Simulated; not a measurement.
# Dielectric response of BaO (110) films

How well do thin rocksalt BaO (110) films screen a perpendicular field?

Method: plane-wave DFT, PBE, built-in PAW, in the first sound run; inputs show where later runs differ.

## 1. Starting point

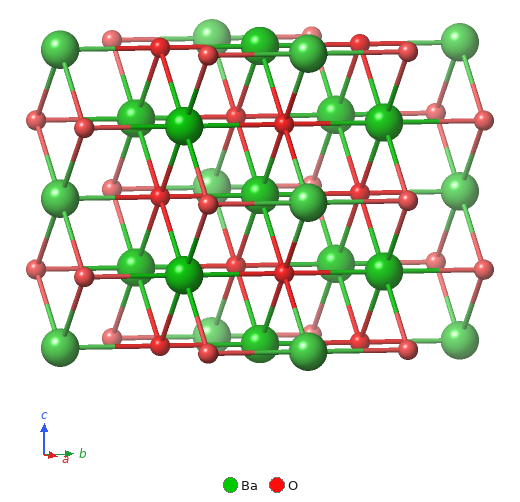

Start, viewed from the side, with the c axis up; barium green, oxygen red. Some periodic images of atoms are drawn too.

The cell holds 10 atoms: 5 Ba and 5 O. Cell: a = 3.917 Å, b = 5.540 Å, c = 25.835 Å, α = 90.0°, β = 90.0°, γ = 90.0°. It derives from BaO (rocksalt BaO). Vacuum lies along c.

## 2. Relaxing the film, 10 atoms, units 5

The structure is relaxed first, because levels and dipoles at a surface follow the positions of the outer atoms.

Contents of input.yaml:

```yaml
crystal:
  lattice:
    - [3.91737157, 0.0, 0.0]
    - [0.0, 5.54, 0.0]
    - [0.0, 0.0, 25.8347431355]
  atoms:
    - { symbol: Ba, position: [0.5, 0.5, 0.3483680853] }
    - { symbol: O, position: [0.5, 0.0, 0.3483680853] }
    - { symbol: Ba, position: [0.0, 0.0, 0.4241840426] }
    - { symbol: O, position: [0.0, 0.5, 0.4241840426] }
    - { symbol: Ba, position: [0.5, 0.5, 0.5] }
    - { symbol: O, position: [0.5, 0.0, 0.5] }
    - { symbol: Ba, position: [0.0, 0.0, 0.5758159574] }
    - { symbol: O, position: [0.0, 0.5, 0.5758159574] }
    - { symbol: Ba, position: [0.5, 0.5, 0.6516319147] }
    - { symbol: O, position: [0.5, 0.0, 0.6516319147] }
kpoints:
  mp_grid: { grid: [8, 6, 1] }
hamiltonian:
  xc: pbe
scf:
  occupations: { method: fixed }
  convergence: { dr2_threshold: 1.0e-09 }
efield:
  axis: 3
  dipole_correction: true
  ramp_position: 0.97
  ramp_width: 0.06
relax:
  f_tol: 0.003
  max_steps: 100
output:
  write_potential: true
  write_density: true
  volumetric_format: npy
```

Run with:

```console
$ dft run input.yaml --threads 8 --pin off --max-ram 12288MiB --backend cpu --events-out ev --progress --plain --runs-dir out
```

Numbers of over 12 decimals in the logs are rounded to 6 here.

Output:

```text
Engine: dft, aarch64-unknown-linux-gnu
Pseudopotentials: kind: paw
Pseudopotential: Ba, paw, valence charge 10, recommended cutoff 420 eV (normal), Ba.paw
Pseudopotential: O, paw, valence charge 6, recommended cutoff 420 eV (normal), O.paw
Functional definition: PBE
  parameter kappa = 0.804
  parameter beta = 0.066725
  exchange = pbe_x(kappa = kappa, mu = beta*pi^2/3)
  correlation = pbe_c(beta = beta)
Crystal: 10 atoms, lattice volume = 560.672 Å³
Basis set: ecut = 420 eV, 10997 PW (Γ), exchange–correlation on 54×80×360 points (8 copies of the dense FFT grid, shifted against one another)
Bands: 50, of which v1, the nominal top of the filled ones, is band 40 counted from 1 (39 counted from 0)
Symmetry: 4 space group operations
k-points: 20 of 48
Non-local potential: Ba, projectors of the file, l = 0: 3, l = 1: 2, l = 2: 2, l = 3: 2
Non-local potential: O, projectors of the file, l = 0: 2, l = 1: 2, l = 2: 1
PAW form: soft (Blöchl's): semilocal exchange-correlation on the pseudo side does not see the compensation charge
PAW one-centre angular grid: Ba, 194 points (default); XC on 64 Gauss nodes
PAW one-centre angular grid: O, 110 points (default); XC on 64 Gauss nodes
Initial density: superposition of atomic densities (neutral atoms: chi_scale 0, normalization atom), corrected by the library's trained network
Initial wavefunctions: pseudopotential atomic-orbital guess
Functional: x = pbe(κ = 0.804, μ = 0.219515), c = pbe(β = 0.066725)
SCF iter   1: F=—  HF=-32595.082506 eV  |F-HF|=—  |Δ(HF+E_count)|=         —  Δρ=1.98e-3  dr2=5.47e-2  ethr=1.77e-3  p=0.000 e·Å  D=2.18e-14 V/Å  ΔV_dip=-0.00 eV  dr2_dipole=1.03e-9  V_vac-E_F(+/−)=3.14/3.14 eV  ⟨swp⟩=7.0  Hψ=4814  notcnv=0  defer=159
efield: sawtooth ramp at fractional position 0.9700 (set: `efield.ramp_position`, or a place that a band, a saddle search or an elastic batch's reference lends), width 0.0600; the density the first Hamiltonian is built on has a dipole p = 0.000 e·Å; the dipole correction subtracts the counter field D = 2.18e-14 V/Å, which shifts the + side's vacuum level by -0.00 eV against the − side's; the planar-averaged density in the ramp window peaks in size at 5.7e-6 e/Å³
preconditioner: auto → Resta (q_TF=auto, 1.972 Å⁻¹)  ε∞=2.4  [insulator: Δε(μ)=1.606 eV  Ē_g=11.256 eV  n_scr=64 (ndim 8)  ℏωp=13.1 eV  f_vac=0.567  ε∞_Penn≈2.4  vacuum switching on, ρ_ref=9.2e-3 e/Å³]
SCF iter   2: F=—  HF=-32595.087631 eV  |F-HF|=—  |Δ(HF+E_count)|=   5.13e-3  Δρ=2.82e-3  dr2=4.36e-2  ethr=6.83e-5  p=0.000 e·Å  D=6.07e-6 V/Å  ΔV_dip=-0.00 eV  dr2_dipole=1.99e-9  V_vac-E_F(+/−)=3.01/3.01 eV  ⟨swp⟩=4.4  Hψ=2232  notcnv=0  defer=159
density mixer auto → msr1: gapped (density of states about μ 0.17 of a free-electron gas's, 64 screened modes)
SCF iter   3: F=—  HF=-32595.081103 eV  |F-HF|=—  |Δ(HF+E_count)|=   6.53e-3  Δρ=4.00e-4  dr2=2.03e-3  ethr=5.45e-5  p=0.000 e·Å  D=1.97e-6 V/Å  ΔV_dip=-0.00 eV  dr2_dipole=1.10e-10  V_vac-E_F(+/−)=3.08/3.08 eV  ⟨swp⟩=2.4  Hψ=1635  notcnv=0  defer=160
SCF iter   4: F=—  HF=-32595.082360 eV  |F-HF|=—  |Δ(HF+E_count)|=   1.26e-3  Δρ=2.10e-4  dr2=3.90e-4  ethr=2.54e-6  p=-0.000 e·Å  D=-1.73e-6 V/Å  ΔV_dip=0.00 eV  dr2_dipole=4.23e-11  V_vac-E_F(+/−)=3.05/3.05 eV  ⟨swp⟩=3.8  Hψ=1513  notcnv=0  defer=161
SCF iter   5: F=—  HF=-32595.082522 eV  |F-HF|=—  |Δ(HF+E_count)|=   1.63e-4  Δρ=1.59e-4  dr2=1.43e-4  ethr=4.88e-7  p=-0.000 e·Å  D=-8.79e-7 V/Å  ΔV_dip=0.00 eV  dr2_dipole=3.34e-11  V_vac-E_F(+/−)=3.04/3.04 eV  ⟨swp⟩=2.9  Hψ=1662  notcnv=0  defer=160
SCF iter   6: F=—  HF=-32595.082509 eV  |F-HF|=—  |Δ(HF+E_count)|=   1.38e-5  Δρ=4.08e-5  dr2=8.25e-6  ethr=1.79e-7  p=-0.000 e·Å  D=-2.62e-7 V/Å  ΔV_dip=0.00 eV  dr2_dipole=2.00e-13  V_vac-E_F(+/−)=3.04/3.04 eV  ⟨swp⟩=2.2  Hψ=1620  notcnv=0  defer=157
SCF iter   7: F=—  HF=-32595.082519 eV  |F-HF|=—  |Δ(HF+E_count)|=   1.00e-5  Δρ=1.08e-5  dr2=8.19e-7  ethr=1.03e-8  p=-0.000 e·Å  D=-4.53e-7 V/Å  ΔV_dip=0.00 eV  dr2_dipole=1.19e-11  V_vac-E_F(+/−)=3.04/3.04 eV  ⟨swp⟩=2.4  Hψ=1587  notcnv=0  defer=148
SCF iter   8: F=—  HF=-32595.082557 eV  |F-HF|=—  |Δ(HF+E_count)|=   3.81e-5  Δρ=8.14e-6  dr2=3.62e-7  ethr=1.02e-9  p=0.000 e·Å  D=1.91e-7 V/Å  ΔV_dip=-0.00 eV  dr2_dipole=4.75e-12  V_vac-E_F(+/−)=3.04/3.04 eV  ⟨swp⟩=2.1  Hψ=1680  notcnv=0  defer=140
SCF iter   9: F=—  HF=-32595.082557 eV  |F-HF|=—  |Δ(HF+E_count)|=   5.84e-8  Δρ=1.93e-6  dr2=1.88e-8  ethr=4.52e-10  p=-0.000 e·Å  D=-6.70e-9 V/Å  ΔV_dip=0.00 eV  dr2_dipole=2.54e-13  V_vac-E_F(+/−)=3.04/3.04 eV  ⟨swp⟩=2.0  Hψ=1485  notcnv=0  defer=141
SCF iter  10: F=—  HF=-32595.082557 eV  |F-HF|=—  |Δ(HF+E_count)|=   5.73e-9  Δρ=4.72e-7  dr2=1.22e-9  ethr=2.35e-11  p=0.000 e·Å  D=2.96e-8 V/Å  ΔV_dip=-0.00 eV  dr2_dipole=5.30e-13  V_vac-E_F(+/−)=3.04/3.04 eV  ⟨swp⟩=2.0  Hψ=1486  notcnv=0  defer=141
SCF iter  11: F=—  HF=-32595.082557 eV  |F-HF|=—  |Δ(HF+E_count)|=   1.50e-9  Δρ=4.96e-7  dr2=1.46e-9  ethr=1.25e-12  p=-0.000 e·Å  D=-1.95e-7 V/Å  ΔV_dip=0.00 eV  dr2_dipole=1.03e-11  V_vac-E_F(+/−)=3.04/3.04 eV  ⟨swp⟩=9.0  Hψ=6030  notcnv=0
SCF iter  12: F=-32595.082557 eV  HF=-32595.082557 eV  |F-HF|=2.55e-11  |Δ(HF+E_count)|=  1.67e-10  Δρ=1.04e-7  dr2=6.34e-11  ethr=1.25e-12  p=0.000 e·Å  D=7.42e-8 V/Å  ΔV_dip=-0.00 eV  dr2_dipole=3.90e-13  V_vac-E_F(+/−)=3.04/3.04 eV  ⟨swp⟩=7.4  Hψ=5899  notcnv=0
SCF 1 converged in 12 iterations: F = -32595.082557 eV  dr2 = 6.34e-11
  greatest PAW one-centre occupation: 0.955 electrons in one spin orbital (limit 2), on the Ba atom at site 2 (counted from 0), in its partial waves of l = 0
relax step   1: F+E_penalty+E_count = -32595.08255672 eV  Δ(F+E_penalty+E_count) = +0.000e0 eV  max|allowed force component| = 1.029e0 eV/Å  Δτ_max = 0.0000 Å  (12 SCF iters, accepted)
Initial density: handed on by an earlier stage of this run
Initial wavefunctions: those handed on with the density
iter 1 solved again at ethr=1.32e-3 eV; its pass at ethr=3.10e-3 eV (dr2=1.05e0 eV) is discarded
SCF iter   1: F=—  HF=-32595.887773 eV  |F-HF|=—  |Δ(HF+E_count)|=         —  Δρ=8.58e-3  dr2=1.05e0  ethr=1.32e-3  p=0.000 e·Å  D=7.42e-8 V/Å  ΔV_dip=-0.00 eV  dr2_dipole=2.39e-13  V_vac-E_F(+/−)=3.29/3.29 eV  ⟨swp⟩=1.0  Hψ=4271  notcnv=0  defer=113
[...]
relax step   6: F+E_penalty+E_count = -32595.59140312 eV  Δ(F+E_penalty+E_count) = -2.174e-4 eV  max|allowed force component| = 1.100e-2 eV/Å  Δτ_max = 0.0124 Å  (9 SCF iters, accepted)
SCF iter   1: F=—  HF=-32595.591514 eV  |F-HF|=—  |Δ(HF+E_count)|=         —  Δρ=1.43e-4  dr2=3.58e-4  ethr=3.63e-6  p=-0.000 e·Å  D=-1.56e-7 V/Å  ΔV_dip=0.00 eV  dr2_dipole=6.72e-12  V_vac-E_F(+/−)=2.60/2.60 eV  ⟨swp⟩=3.4  Hψ=1714  notcnv=0  defer=160
efield: sawtooth ramp at fractional position 0.9700 (set: `efield.ramp_position`, or a place that a band, a saddle search or an elastic batch's reference lends), width 0.0600; the density the first Hamiltonian is built on has a dipole p = -0.000 e·Å; the dipole correction subtracts the counter field D = -1.56e-7 V/Å, which shifts the + side's vacuum level by +0.00 eV against the − side's; the planar-averaged density in the ramp window peaks in size at 2.6e-7 e/Å³
preconditioner: auto → Resta (q_TF=auto, 1.972 Å⁻¹)  ε∞=2.4  [insulator: Δε(μ)=1.374 eV  Ē_g=10.987 eV  n_scr=64 (ndim 8)  ℏωp=13.1 eV  f_vac=0.574  ε∞_Penn≈2.4  vacuum switching on, ρ_ref=8.8e-3 e/Å³]
SCF iter   2: F=—  HF=-32595.591431 eV  |F-HF|=—  |Δ(HF+E_count)|=   8.31e-5  Δρ=7.54e-5  dr2=4.56e-5  ethr=4.47e-7  p=0.000 e·Å  D=2.90e-7 V/Å  ΔV_dip=-0.00 eV  dr2_dipole=3.48e-13  V_vac-E_F(+/−)=2.60/2.60 eV  ⟨swp⟩=2.0  Hψ=1284  notcnv=0  defer=156  κ⁻¹=1.0e0(r=1)
density mixer auto → broyden: gapped, where msr1 would fit the directions that read negative (density of states about μ 0.16 of a free-electron gas's, 64 screened modes)
SCF iter   3: F=—  HF=-32595.591428 eV  |F-HF|=—  |Δ(HF+E_count)|=   2.49e-6  Δρ=5.38e-5  dr2=1.72e-5  ethr=5.70e-8  p=0.000 e·Å  D=1.65e-7 V/Å  ΔV_dip=-0.00 eV  dr2_dipole=5.41e-16  V_vac-E_F(+/−)=2.60/2.60 eV  ⟨swp⟩=2.0  Hψ=1471  notcnv=0  defer=66  κ⁻¹=2.0e-1(r=2)
SCF iter   4: F=—  HF=-32595.591424 eV  |F-HF|=—  |Δ(HF+E_count)|=   4.22e-6  Δρ=1.59e-5  dr2=1.77e-6  ethr=2.15e-8  p=0.000 e·Å  D=1.45e-7 V/Å  ΔV_dip=-0.00 eV  dr2_dipole=8.92e-15  V_vac-E_F(+/−)=2.60/2.60 eV  ⟨swp⟩=2.0  Hψ=1466  notcnv=0  defer=66  κ⁻¹=9.1e-3(r=3)
SCF iter   5: F=—  HF=-32595.591460 eV  |F-HF|=—  |Δ(HF+E_count)|=   3.63e-5  Δρ=4.58e-6  dr2=1.11e-7  ethr=2.21e-9  p=0.000 e·Å  D=1.66e-7 V/Å  ΔV_dip=-0.00 eV  dr2_dipole=4.77e-17  V_vac-E_F(+/−)=2.60/2.60 eV  ⟨swp⟩=2.4  Hψ=1648  notcnv=0  defer=66  κ⁻¹=3.0e-4(r=4)
SCF iter   6: F=—  HF=-32595.591460 eV  |F-HF|=—  |Δ(HF+E_count)|=   4.58e-8  Δρ=1.87e-6  dr2=2.45e-8  ethr=1.39e-10  p=0.000 e·Å  D=1.66e-7 V/Å  ΔV_dip=-0.00 eV  dr2_dipole=4.74e-15  V_vac-E_F(+/−)=2.60/2.60 eV  ⟨swp⟩=2.0  Hψ=1553  notcnv=0  defer=66  κ⁻¹=7.8e-5(r=5)
SCF iter   7: F=—  HF=-32595.591460 eV  |F-HF|=—  |Δ(HF+E_count)|=  8.26e-10  Δρ=6.86e-7  dr2=3.02e-9  ethr=3.07e-11  p=0.000 e·Å  D=1.59e-7 V/Å  ΔV_dip=-0.00 eV  dr2_dipole=2.87e-17  V_vac-E_F(+/−)=2.60/2.60 eV  ⟨swp⟩=2.0  Hψ=1575  notcnv=0  defer=66  κ⁻¹=7.5e-6(r=6)
SCF iter   8: F=—  HF=-32595.591460 eV  |F-HF|=—  |Δ(HF+E_count)|=   1.40e-9  Δρ=3.19e-7  dr2=1.51e-9  ethr=1.25e-12  p=0.000 e·Å  D=1.58e-7 V/Å  ΔV_dip=-0.00 eV  dr2_dipole=2.04e-15  V_vac-E_F(+/−)=2.60/2.60 eV  ⟨swp⟩=7.8  Hψ=5881  notcnv=0  κ⁻¹=9.8e-7(r=7)
SCF iter   9: F=-32595.591460 eV  HF=-32595.591460 eV  |F-HF|=1.49e-10  |Δ(HF+E_count)|=  1.64e-10  Δρ=7.27e-8  dr2=2.67e-11  ethr=1.25e-12  p=0.000 e·Å  D=1.66e-7 V/Å  ΔV_dip=-0.00 eV  dr2_dipole=2.59e-16  V_vac-E_F(+/−)=2.60/2.60 eV  ⟨swp⟩=7.0  Hψ=5235  notcnv=0
SCF 7 converged in 9 iterations: F = -32595.591460 eV  dr2 = 2.67e-11
relax step   7: F+E_penalty+E_count = -32595.59146013 eV  Δ(F+E_penalty+E_count) = -5.700e-5 eV  max|allowed force component| = 5.039e-4 eV/Å  Δτ_max = 0.0040 Å  (9 SCF iters, accepted)
NSCF: frozen V_eff on 20 k-points
the band table was solved once a step of the walk had ended and its energy, with any forces and stress, was formed, with the checks that follow a solve (5858 applications of the Hamiltonian). They found nothing against the state; the energy, forces and stress were not computed again (output.eigenvalues in the input reference)
WARN: The output density's exchange-correlation potential varies sharply where the density is thin. Do not read a vacuum level from v_tot or v_xc, or from such a field of the output density. On a cell that repeats whose density bears no net charge and no dipole along the vacuum's axis use v_es (v_loc + v_h of the components); under efield.dipole_correction with no amplitude use v_es + v_field, which holds any externa [...]
SCF converged after 9 iterations
Stability not checked: this state was not tested for a lower state beside it, because the mixer in use, unlike msr1, does not test its closes by its own steps (another_mixer; see scf.mixing.algorithm and scf.lower_state_search)
Free energy (F): -32595.591460 eV
Harris-Foulkes:  -32595.591460 eV  (|F-HF|=1.49e-10)
Internal energy: -32595.591460 eV  (E = F + TS)
E sigma→0 (E₀):  -32595.591460 eV
Fermi energy:    1.808940 eV
Dipole field:    D = 0.000000 V/Å  (p = 0.000000 e·Å, saw-weighted, corrected)
Work function:   Φ+ = 2.5967 eV   Φ− = 2.5966 eV
Levels:          The Fermi level and band energies are counted from a zero that moves with the ramp; work functions are not
--- Per-component energies (eV) ---
  E_band       = -659.730733
  E_kinetic    = 1719.938026
  E_local      = -48171.214723  (includes V_loc(G=0)·N_el)
  E_nonlocal   = 525.428559
  E_hartree    = 23389.600345
  E_xc         = -1217.330615
  E_vxc        = -1159.199970  (∫ρ·V_xc dr)
  E_paw        = -26916.804572  (= ΣΔE_a)
  E_vpaw       = -353.895298  (= ΣTr[D̂ρ^β])
  E_aug_tail   = 0.011857  (compensation charges beyond the density's cutoff)
  E_efield     = 0.000000  (sawtooth field / dipole correction)
  E_vefield    = -0.000000  (∫n·V_field dr)
  E_ewald      = 18074.779664
  E_smearing   = -0.000000  (= −TS)
  E_closure    = -0.000000  (closes the sum)
  Σ components = -32595.591460   (vs F -32595.591460, Δ=0.00e0)
--- Forces (eV/Å), atoms counted from 1 ---
  atom   1  Ba     0.00000000    -0.00000000    -0.00040232
  atom   2  O      0.00000000    -0.00000000    -0.00019008
  atom   3  Ba     0.00000000     0.00000000     0.00005687
  atom   4  O      0.00000000    -0.00000000    -0.00050130
  atom   5  Ba     0.00000000    -0.00000000    -0.00000418
  atom   6  O      0.00000000     0.00000000     0.00000168
  atom   7  Ba     0.00000000    -0.00000000    -0.00005886
  atom   8  O      0.00000000     0.00000000     0.00050394
  atom   9  Ba     0.00000000     0.00000000     0.00040288
  atom  10  O      0.00000000     0.00000000     0.00019147
  max |Σ_I F_I| component: 9.88e-8 eV/Å
--- Band table (eV; the first three rows and the last of 20) ---
  k-point 0: bands = [... 36 lower, 1.3733, 1.4706, 1.5096, 1.7176, 3.1886, 3.3255, 3.5738, 4.4486, ... 6 higher]
  k-point 1: bands = [... 36 lower, 1.2338, 1.2943, 1.4013, 1.6927, 3.3116, 3.4373, 3.6302, 4.5817, ... 6 higher]
  k-point 2: bands = [... 36 lower, 0.8194, 1.2415, 1.3194, 1.6444, 3.5990, 3.7197, 3.7500, 4.7592, ... 6 higher]
  k-point 19: bands = [... 36 lower, 1.1668, 1.4203, 1.5887, 1.6837, 4.9448, 5.0066, 5.3839, 5.5878, ... 6 higher]
--- Relaxed structure (7 steps of the walk, 6 accepted, 0 SCFs on fresh bases) ---
  F+E_penalty+E_count = -32595.59146013 eV   max|allowed force component| = 5.039e-4 eV/Å
  atoms:
    - { symbol: Ba, position: [0.500000, 0.500000, 0.350024] }
    - { symbol: O, position: [0.500000, 2.355460341168319e-18, 0.357467] }
    - { symbol: Ba, position: [0.0, -9.133253046811199e-19, 0.420656] }
    - { symbol: O, position: [0.0, 0.500000, 0.416152] }
    - { symbol: Ba, position: [0.500000, 0.500000, 0.500000] }
    - { symbol: O, position: [0.500000, 0, 0.500000] }
    - { symbol: Ba, position: [0.0, 9.133246926089579e-19, 0.579344] }
    - { symbol: O, position: [0.0, 0.500000, 0.583848] }
    - { symbol: Ba, position: [0.500000, 0.500000, 0.649976] }
    - { symbol: O, position: [0.500000, -2.355461731569622e-18, 0.642533] }
```

The job ended after 60 s (8 threads of Arm Neoverse V1, shared host; peak memory 1.6 GiB).

Step by step:

```
step  energy less that of the first step (eV)  largest force component (eV/Å)
   1                                   0.0000                          1.0294
   2                                  -0.4365                          0.5886
   3                                  -0.3721                          0.7555
   4                                  -0.5055                          0.1496
   5                                  -0.5086                          0.0242
   6                                  -0.5088                          0.0110
   7                                  -0.5089                          0.0005
```

Relaxation step 3 was tried and not accepted.

The run keeps the 4 symmetry operations that it works with, so distortions that break them were not tested.

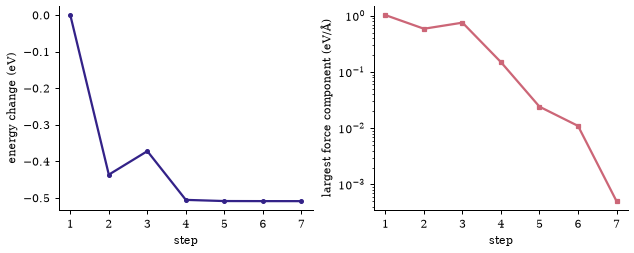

Energy and largest force along the relaxation.

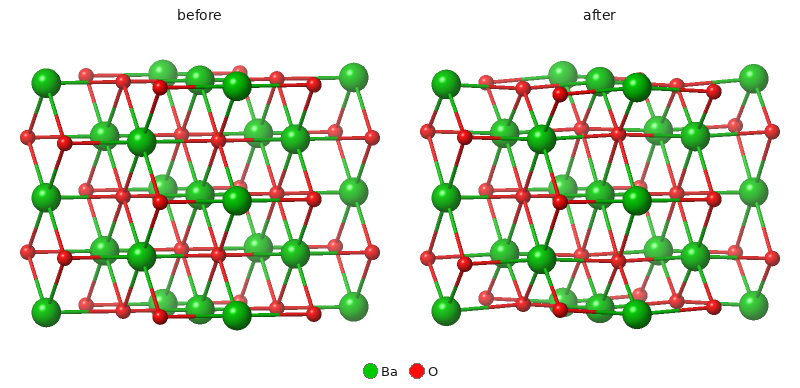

The structure before and after the relaxation, drawn at the same scale.

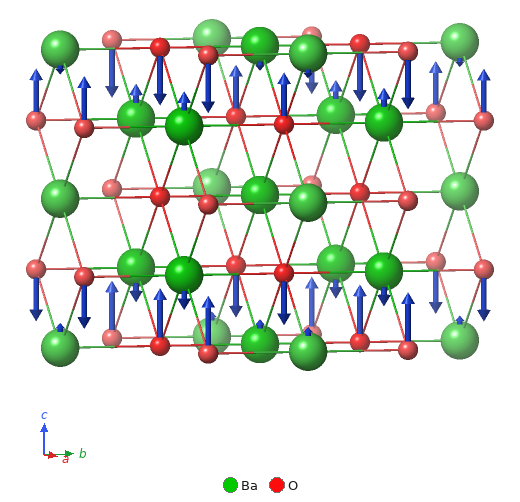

Displacements in the relaxation, exaggerated; the longest in the cell stands for 0.24 Å. Some periodic images of atoms are drawn too.

The atoms that moved most (Å):

| atom | dx | dy | dz | length |
| --- | --- | --- | --- | --- |
| O10 | 0.000 | 0.000 | -0.235 | 0.235 |
| O2 | 0.000 | 0.000 | 0.235 | 0.235 |
| O4 | 0.000 | 0.000 | -0.208 | 0.208 |
| O8 | 0.000 | 0.000 | 0.208 | 0.208 |
| Ba3 | 0.000 | 0.000 | -0.091 | 0.091 |
| Ba7 | 0.000 | 0.000 | 0.091 | 0.091 |
| Ba9 | 0.000 | 0.000 | -0.043 | 0.043 |
| Ba1 | 0.000 | 0.000 | 0.043 | 0.043 |

This step gave:

```
gap on the k-mesh             : 1.380 eV
dipole along the normal       : 4.75e-7 e·Å
ionisation energy, upper face : 2.597 eV
electron affinity, upper face : 1.217 eV
```

Running mean over 1.959 Å of the planar mean; the ramp of the sawtooth is left out. The electron's electrostatic potential energy less the highest filled level by z:

```
z (Å)  electron's electrostatic potential energy less the highest filled level (eV)
    4                                                                          2.60
    6                                                                          2.57
    8                                                                        -0.246
   10                                                                         -5.10
   12                                                                         -3.78
   14                                                                         -3.73
   16                                                                         -5.05
   18                                                                         0.459
   20                                                                          2.58
   22                                                                          2.60
```

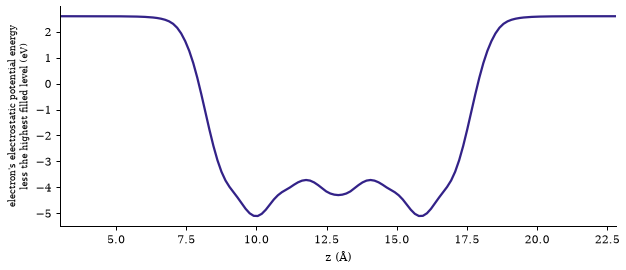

Electron's electrostatic potential energy less the highest filled level, plotted against z.

The relaxation took 7 steps and lowered the energy by 0.51 eV; the largest force on the free atoms ends at 5.0e-4 eV/Å.

The gap is 1.38 eV, with the valence edge 2.60 eV and the conduction edge 1.22 eV under the upper vacuum level.

(Part 1 of 5 ends here.)

[Logs are printed without paths, hosts, clocks, repeated set-up lines and the standing remarks that a program may print on its own settings, such as how far it seeks lower states.]

[Hosts, paths, dates, database ids (printed as entryN), source tags and the programs' standing remarks are cut or masked in the printed files.]

[Maps of the electrostatic potential energy from the program leave out the sawtooth potential of an applied field or a dipole correction, so their vacuum need not be flat; planar profiles and work functions include it.]
